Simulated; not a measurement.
# BPd3C (built on the sites of a database entry of AlPt3C): following an unstable mode, part 2 of 2

Wanted: the energy along a soft mode of BPd3C (built on the sites of a database entry of AlPt3C) and the structure at the end.

DFT PBEsol, scalar-relativistic, plane waves, PAW.

So far, highest frequency on the path or at a solved wavevector (cm⁻¹): step 2 (response at finite wavevector) 712. Also lowest frequency on the path (cm⁻¹): step 2 -295.

The structure was built from a prototype and need not be the compound's stable phase.

### Step 6. Relaxation from the frozen mode

Starting from the lowest point found, all atoms and the cell are let go, so that strain and other modes of the same symmetry can join in.

The input, input.yaml:

```yaml
crystal:
  lattice:
    - [4.0038716247, 0.0, 0.0]
    - [0.0, 4.0038716247, 0.0]
    - [0.0, 0.0, 8.0077432494]
  atoms:
    - { symbol: B, position: [0.1059634545, 0.1059634545, 0.5] }
    - { symbol: B, position: [-0.1059634545, -0.1059634545, 0.0] }
    - { symbol: Pd, position: [0.0, 0.5, 0.25] }
    - { symbol: Pd, position: [0.0, 0.5, 0.75] }
    - { symbol: Pd, position: [0.5, 0.0, 0.25] }
    - { symbol: Pd, position: [0.5, 0.0, 0.75] }
    - { symbol: Pd, position: [0.5081200557, 0.5081200557, 0.0] }
    - { symbol: Pd, position: [0.4918799443, 0.4918799443, 0.5] }
    - { symbol: C, position: [0.5, 0.5, 0.25] }
    - { symbol: C, position: [0.5, 0.5, 0.75] }
kpoints:
  mp_grid: { grid: [8, 8, 4] }
hamiltonian:
  xc: pbesol
scf:
  occupations: { method: methfessel_paxton, width: 0.15 }
output:
  forces: true
  stress: true
  eigenvalues: true
relax:
  adjacent_minimum: "off"
  f_tol: 0.002
  max_steps: 120
  cell: { stress_tol: 0.03 }
```

Started as:

```sh
dft run input.yaml --threads 8 --pin off --max-ram 14336MiB --backend cpu --events-out ev --progress --plain --runs-dir out
```

Numbers of over 12 decimals in the logs are rounded to 6 here.

Output:

```text
[...]
Crystal: 10 atoms, lattice volume = 128.372 Å³
Basis set: ecut = 420 eV, 2475 PW (Γ), exchange–correlation on 54×54×108 points (8 copies of the dense FFT grid, shifted against one another)
Bands: 74, of which v1, the nominal top of the filled ones, is band 61 counted from 1 (60 counted from 0)
Symmetry: 8 space group operations
[...]
k-points: 63 of 256
[...]
SCF iter   1: F=—  HF=-42230.467842 eV  |F-HF|=—  |Δ(HF+E_count)|=         —  Δρ=1.37e-2  dr2=3.37e-1  ethr=1.77e-3  ⟨swp⟩=5.1  Hψ=16836  notcnv=0
[...]
SCF iter   7: F=-42230.383800 eV  HF=-42230.383800 eV  |F-HF|=3.45e-8  |Δ(HF+E_count)|=   1.75e-7  S|Δr|=    0.00e0  Δρ=7.20e-6  dr2=8.86e-8  ethr=8.20e-11  ⟨swp⟩=7.6  Hψ=18405  notcnv=0
SCF 1 converged in 7 iterations: F = -42230.383800 eV  dr2 = 8.86e-8
[...]
relax step   1: F+E_penalty+E_count = -42230.38379955 eV  Δ(F+E_penalty+E_count) = +0.000e0 eV  max|allowed force component| = 6.432e-1 eV/Å  Δτ_max = 0.0000 Å  P = +3.651 GPa  Ω = 128.372 Å³  (7 SCF iters, dr2 threshold 1.00e-7 eV, accepted)
Crystal: 10 atoms, lattice volume = 132.347 Å³
Basis set: ecut = 420 eV, 2579 PW (Γ), exchange–correlation on 54×54×108 points (8 copies of the dense FFT grid, shifted against one another)
[...]
iter 1 solved again at ethr=1.12e-4 eV; its pass at ethr=3.10e-3 eV (dr2=1.37e-1 eV) is discarded
[...]
SCF iter   7: F=-42230.872841 eV  HF=-42230.872842 eV  |F-HF|=1.07e-7  |Δ(HF+E_count)|=   2.68e-7  S|Δr|=    0.00e0  Δρ=1.23e-5  dr2=2.94e-7  ethr=8.20e-10  ⟨swp⟩=5.1  Hψ=16068  notcnv=0
SCF 2 converged in 7 iterations: F = -42230.872841 eV  dr2 = 2.94e-7
relax step   2: F+E_penalty+E_count = -42230.87284146 eV  Δ(F+E_penalty+E_count) = -4.890e-1 eV  max|allowed force component| = 5.348e-1 eV/Å  Δτ_max = 0.1935 Å  P = -0.442 GPa  Ω = 132.347 Å³  energy of the carried Pulay correction = -3.896e-3 eV  (7 SCF iters, dr2 threshold 1.00e-6 eV, accepted)
Crystal: 10 atoms, lattice volume = 133.553 Å³
Basis set: ecut = 420 eV, 2589 PW (Γ), exchange–correlation on 54×54×108 points (8 copies of the dense FFT grid, shifted against one another)
[...]
SCF iter   7: F=-42231.224138 eV  HF=-42231.224138 eV  |F-HF|=4.61e-9  |Δ(HF+E_count)|=   2.03e-7  S|Δr|=    0.00e0  Δρ=1.27e-5  dr2=2.98e-7  ethr=8.20e-10  ⟨swp⟩=6.9  Hψ=17722  notcnv=0
SCF 3 converged in 7 iterations: F = -42231.224138 eV  dr2 = 2.98e-7
relax step   3: F+E_penalty+E_count = -42231.22413770 eV  Δ(F+E_penalty+E_count) = -3.513e-1 eV  max|allowed force component| = 4.062e-1 eV/Å  Δτ_max = 0.1952 Å  P = +0.366 GPa  Ω = 133.553 Å³  energy of the carried Pulay correction = -5.055e-3 eV  (7 SCF iters, dr2 threshold 1.00e-6 eV, accepted)
[... from here on, the SCF cycles and remarks between the steps are left out ...]
relax step   4: F+E_penalty+E_count = -42231.37994758 eV  Δ(F+E_penalty+E_count) = -1.558e-1 eV  max|allowed force component| = 7.262e-1 eV/Å  Δτ_max = 0.1955 Å  P = -0.015 GPa  Ω = 135.035 Å³  energy of the carried Pulay correction = -6.464e-3 eV  (7 SCF iters, dr2 threshold 1.00e-6 eV, accepted)
relax step   5: F+E_penalty+E_count = -42231.58430561 eV  Δ(F+E_penalty+E_count) = -2.044e-1 eV  max|allowed force component| = 3.981e-1 eV/Å  Δτ_max = 0.1274 Å  P = -1.895 GPa  Ω = 136.188 Å³  energy of the carried Pulay correction = -7.549e-3 eV  (7 SCF iters, dr2 threshold 1.00e-6 eV, accepted)
relax step   6: F+E_penalty+E_count = -42231.46769110 eV  Δ(F+E_penalty+E_count) = +1.166e-1 eV  max|allowed force component| = 8.112e-1 eV/Å  Δτ_max = 0.1585 Å  P = +0.323 GPa  Ω = 134.973 Å³  energy of the carried Pulay correction = -6.405e-3 eV  (7 SCF iters, dr2 threshold 1.00e-6 eV, rejected (line search))
relax step   7: F+E_penalty+E_count = -42231.66285512 eV  Δ(F+E_penalty+E_count) = -7.855e-2 eV  max|allowed force component| = 3.699e-2 eV/Å  Δτ_max = 0.0443 Å  P = -0.260 GPa  Ω = 134.417 Å³  energy of the carried Pulay correction = -5.878e-3 eV  (10 SCF iters, accepted)
relax step   8: F+E_penalty+E_count = -42231.67024752 eV  Δ(F+E_penalty+E_count) = -7.392e-3 eV  max|allowed force component| = 3.590e-2 eV/Å  Δτ_max = 0.0197 Å  P = +0.256 GPa  Ω = 134.189 Å³  energy of the carried Pulay correction = -5.662e-3 eV  (5 SCF iters, dr2 threshold 1.00e-6 eV, accepted)
relax step   9: F+E_penalty+E_count = -42231.67058439 eV  Δ(F+E_penalty+E_count) = -3.369e-4 eV  max|allowed force component| = 8.797e-3 eV/Å  Δτ_max = 0.0041 Å  P = -0.121 GPa  Ω = 134.471 Å³  energy of the carried Pulay correction = -5.930e-3 eV  (5 SCF iters, dr2 threshold 4.27e-7 eV, accepted)
relax step  10: F+E_penalty+E_count = -42231.67070736 eV  Δ(F+E_penalty+E_count) = -1.230e-4 eV  max|allowed force component| = 1.589e-3 eV/Å  Δτ_max = 0.0012 Å  P = +0.011 GPa  Ω = 134.385 Å³  energy of the carried Pulay correction = -5.847e-3 eV  (5 SCF iters, dr2 threshold 4.89e-8 eV, accepted)
relax step  11: F+E_penalty+E_count = -42231.74861862 eV  Δ(F+E_penalty+E_count) = -7.791e-2 eV  max|allowed force component| = 1.289e-2 eV/Å  Δτ_max = 0.0000 Å  P = +0.916 GPa  Ω = 134.385 Å³  stress off target by 2.47e0 GPa  SCF on the basis re-selected at this cell (its energy is not comparable with the rows above)  (8 SCF iters)
relax step  12: F+E_penalty+E_count = -42231.76779076 eV  Δ(F+E_penalty+E_count) = -1.917e-2 eV  max|allowed force component| = 4.471e-3 eV/Å  Δτ_max = 0.0157 Å  P = +0.381 GPa  Ω = 135.182 Å³  energy of the carried Pulay correction = -7.614e-4 eV  (5 SCF iters, dr2 threshold 1.00e-6 eV, accepted)
relax step  13: F+E_penalty+E_count = -42231.76758677 eV  Δ(F+E_penalty+E_count) = +2.040e-4 eV  max|allowed force component| = 9.897e-3 eV/Å  Δτ_max = 0.0169 Å  P = -0.535 GPa  Ω = 136.357 Å³  energy of the carried Pulay correction = -1.941e-3 eV  (5 SCF iters, dr2 threshold 1.00e-6 eV, accepted)
relax step  14: F+E_penalty+E_count = -42231.77037696 eV  Δ(F+E_penalty+E_count) = -2.790e-3 eV  max|allowed force component| = 1.719e-3 eV/Å  Δτ_max = 0.0068 Å  P = -0.002 GPa  Ω = 135.746 Å³  energy of the carried Pulay correction = -1.320e-3 eV  (5 SCF iters, dr2 threshold 1.00e-6 eV, accepted)
[...]
SCF iter   6: F=-42231.771826 eV  HF=-42231.771826 eV  |F-HF|=1.46e-11  |Δ(HF+E_count)|=  2.04e-10  S|Δr|=    0.00e0  Δρ=1.34e-7  dr2=2.22e-11  ethr=1.00e-12  ⟨swp⟩=3.8  Hψ=20213  notcnv=0
SCF 15 converged in 6 iterations: F = -42231.771826 eV  dr2 = 2.22e-11
[...]
relax step  15: F+E_penalty+E_count = -42231.77182647 eV  Δ(F+E_penalty+E_count) = -1.450e-3 eV  max|allowed force component| = 1.738e-3 eV/Å  Δτ_max = 0.0000 Å  P = -0.010 GPa  Ω = 135.746 Å³  stress off target by 2.45e-2 GPa  SCF on the basis re-selected at this cell (its energy is not comparable with the rows above)  (6 SCF iters)
[...]
SCF converged after 6 iterations
[...]
Free energy (F): -42231.771826 eV
[...]
Internal energy: -42231.772104 eV  (E = F + TS)
E sigma→0 (E₀):  -42231.771896 eV
Entropy (-TS):   0.000278 eV (0.028 meV/atom)
Fermi energy:    14.840914 eV
[...]
--- Forces (eV/Å), atoms counted from 1 ---
  atom   1  B      0.00080442     0.00080442     0.00000000
  atom   2  B     -0.00080442    -0.00080442     0.00000000
  atom   3  Pd     0.00000000    -0.00000000    -0.00000000
  atom   4  Pd    -0.00000000    -0.00000000     0.00000000
  atom   5  Pd     0.00000000     0.00000000     0.00000000
  atom   6  Pd    -0.00000000     0.00000000    -0.00000000
  atom   7  Pd     0.00173814     0.00173814     0.00000000
  atom   8  Pd    -0.00173814    -0.00173814     0.00000000
  atom   9  C      0.00000000    -0.00000000     0.00000000
  atom  10  C      0.00000000    -0.00000000    -0.00000000
  max |Σ_I F_I| component: 3.47e-29 eV/Å
--- Stress (GPa, compression-positive) ---
       -0.014059       0.010414       0.000000
        0.010414      -0.014059      -0.000000
        0.000000      -0.000000      -0.002669
  P = ⅓ Tr σ = -0.0103 GPa (-0.103 kbar)
--- Band table (eV; the first three rows and the last of 63) ---
  k-point 0: bands = [... 57 lower, 13.5831, 13.8525, 13.8684, 13.9134, 15.0555, 15.2016, 16.3757, 16.5882, ... 9 higher]
  k-point 1: bands = [... 57 lower, 13.6218, 13.7661, 13.8308, 14.1301, 15.0496, 15.1414, 15.9898, 16.6329, ... 9 higher]
  k-point 2: bands = [... 57 lower, 13.6922, 13.8032, 13.8032, 14.6436, 14.6436, 15.4333, 15.4333, 17.2155, ... 9 higher]
  k-point 62: bands = [... 57 lower, 13.2107, 14.0589, 14.0589, 14.7482, 14.7482, 15.4695, 15.4695, 17.6635, ... 9 higher]
--- Relaxed structure (13 steps of the walk, 12 accepted, 2 SCFs on fresh bases) ---
  F+E_penalty+E_count = -42231.77182647 eV   max|allowed force component| = 1.738e-3 eV/Å   (the final SCF, on the basis selected at the relaxed cell)
  cell:  # Å, volume = 135.7458 Å³
    - [4.211811, 0.513825, 0.0]
    - [0.513825, 4.211811, 0.0]
    - [0.0, 0.0, 7.767852]
  atoms:
    - { symbol: B, position: [0.227801, 0.227801, 0.5] }
    - { symbol: B, position: [-0.227801, -0.227801, 0] }
    - { symbol: Pd, position: [-1.3877787807814457e-17, 0.5, 0.25] }
    - { symbol: Pd, position: [-1.3877787807814457e-17, 0.5, 0.750000] }
    - { symbol: Pd, position: [0.5, -1.3877787807814457e-17, 0.25] }
    - { symbol: Pd, position: [0.5, -1.3877787807814457e-17, 0.750000] }
    - { symbol: Pd, position: [0.451023, 0.451023, 0] }
    - { symbol: Pd, position: [0.548977, 0.548977, 0.5] }
    - { symbol: C, position: [0.5, 0.5, 0.25] }
    - { symbol: C, position: [0.5, 0.5, 0.750000] }
```

Elapsed: 68 s, on 8 threads of Arm Neoverse V2, shared host; peak memory 1 GiB.

The steps of the relaxation:

```tsv
step	energy less that of the first step (eV)	largest force component (eV/Å)	pressure (GPa)	volume (Å³)
1	0.0000	0.6432	3.65	128.37
2	-0.4890	0.5348	-0.44	132.35
3	-0.8403	0.4062	0.37	133.55
4	-0.9961	0.7262	-0.02	135.04
5	-1.2005	0.3981	-1.89	136.19
6	-1.0839	0.8112	0.32	134.97
7	-1.2791	0.0370	-0.26	134.42
8	-1.2864	0.0359	0.26	134.19
9	-1.2868	0.0088	-0.12	134.47
10	-1.2869	0.0016	0.01	134.38
11*	-1.3648	0.0129	0.92	134.38
12	-1.3840	0.0045	0.38	135.18
13	-1.3838	0.0099	-0.54	136.36
14	-1.3866	0.0017	0.00	135.75
15*	-1.3880	0.0017	-0.01	135.75
```

Relaxation steps marked * repeat the geometry before them on a plane-wave basis chosen anew for their cell, so energy and pressure can jump there. Relaxation step 6 was tried and not accepted.

Forces are held to the 8 operations that the run works with; a distortion that breaks them can't arise in this run.

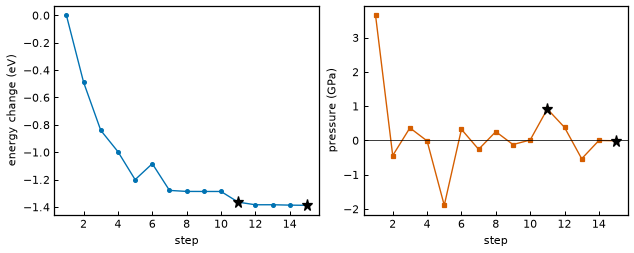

Energy and pressure along the relaxation. Stars mark steps on a basis chosen anew.

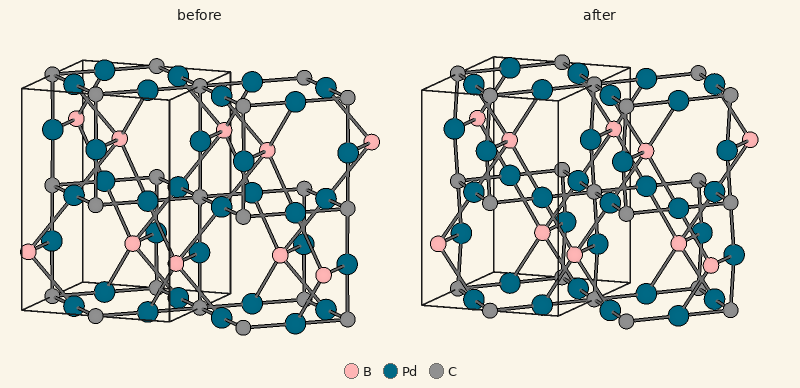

The structure before and after the relaxation, drawn at the same scale.

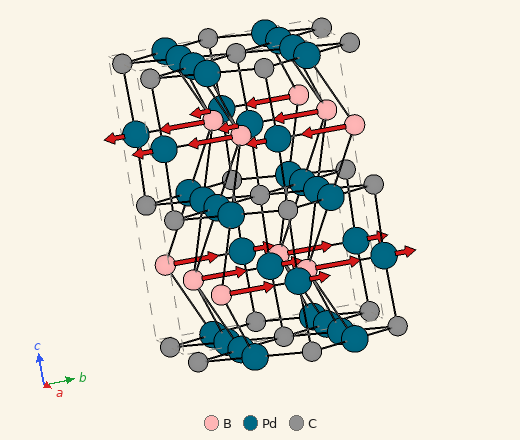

Displacements in the relaxation, exaggerated, measured against the changing cell; the longest in the cell stands for 0.81 Å. 2×1×1 conventional cells are drawn. Some periodic images of atoms are drawn too.

```tsv
cell as run	before	after	change
a (Å)	4.004	4.243	+6.0 %
b (Å)	4.004	4.243	+6.0 %
c (Å)	8.008	7.768	-3.0 %
γ (°)	90.00	76.09	-15.5 %
volume (Å³/atom)	12.84	13.57	+5.7 %
```

The atoms that moved most (Å, as changes of fractional coordinates times the final cell):

```tsv
atom	dx	dy	dz	length
B2	-0.576	-0.576	0.000	0.814
B1	0.576	0.576	0.000	0.814
Pd7	-0.270	-0.270	0.000	0.382
Pd8	0.270	0.270	0.000	0.382
```

The relaxed structure:

```cif
data_structure
_symmetry_space_group_name_H-M 'P 1'
_symmetry_Int_Tables_number 1
_cell_length_a 4.2430
_cell_length_b 4.2430
_cell_length_c 7.7679
_cell_angle_alpha 90.000
_cell_angle_beta 90.000
_cell_angle_gamma 76.089
_cell_volume 135.75
loop_
_atom_site_label
_atom_site_type_symbol
_atom_site_fract_x
_atom_site_fract_y
_atom_site_fract_z
_atom_site_occupancy
B1 B 0.22780 0.22780 0.50000 1
B2 B 0.77220 0.77220 0.00000 1
Pd3 Pd 0.00000 0.50000 0.25000 1
Pd4 Pd 0.00000 0.50000 0.75000 1
Pd5 Pd 0.50000 0.00000 0.25000 1
Pd6 Pd 0.50000 0.00000 0.75000 1
Pd7 Pd 0.45102 0.45102 0.00000 1
Pd8 Pd 0.54898 0.54898 0.50000 1
C9 C 0.50000 0.50000 0.25000 1
C10 C 0.50000 0.50000 0.75000 1
```

This step gave:

```yaml
pressure: -0.01026 GPa
volume_per_atom: 13.57 Å³
```

The distorted start has space group Cmcm; the relaxation ends in Cmcm.

### Step 7. Results

- unstable mode of the parent: q = (0, 0, -0.5), 280i cm⁻¹
- depth at the lowest point sampled: 90.7 meV/atom
- largest atomic shift at that point: 0.6 Å
- space group reached (within 0.01 Å): Cmcm
- energy gained over the parent (first relaxation, on the mesh of the frozen mode): 229 meV/atom
- volume per atom, phase reached: 13.6 Å³

Along this mode the structure falls into Cmcm, 229 meV/atom below the parent. At the parent's cell the well is 90.67 meV/atom deep on the steps tried, with its lowest point at a shift of 0.6 Å. That is the last step tried, so the steps alone don't bracket the bottom of the well. Relaxing atoms and cell changes the gain by +138.61 meV/atom against the lowest step (energies at zero smearing). Most of the total comes from this relaxation. The modes of the phase reached were not computed on this path. Of the 6 patterns followed to their end from this parent, this one ends 264 meV/atom above the lowest, Amm2. Another end point lies within 1 meV/atom; how such a difference moves with mesh and cutoff was not tested. Each path keeps the symmetry of its pattern, so a lower phase may lie along a pattern not tried. The q mesh stands for a supercell only 8.0 Å across, so branches between the solved wavevectors are rough. With no gap, or one that is small against the smearing, the frequencies hang on the k mesh and the smearing, most of all near Kohn anomalies. The phonon runs are without spin polarisation, although the cell has an odd electron count. A phonon run warned that its eigensolver left some bands unconverged in a pass. The starting cell was built on a prototype and not taken from a measurement, so the phase need not exist.

[Logs are printed without paths, hosts, clocks, repeated set-up lines and the standing remarks that a program may print on its own settings, such as how far it seeks lower states.]

[Hosts, paths, dates, database ids (printed as entryN), source tags and the programs' standing remarks are cut or masked in the printed files.]
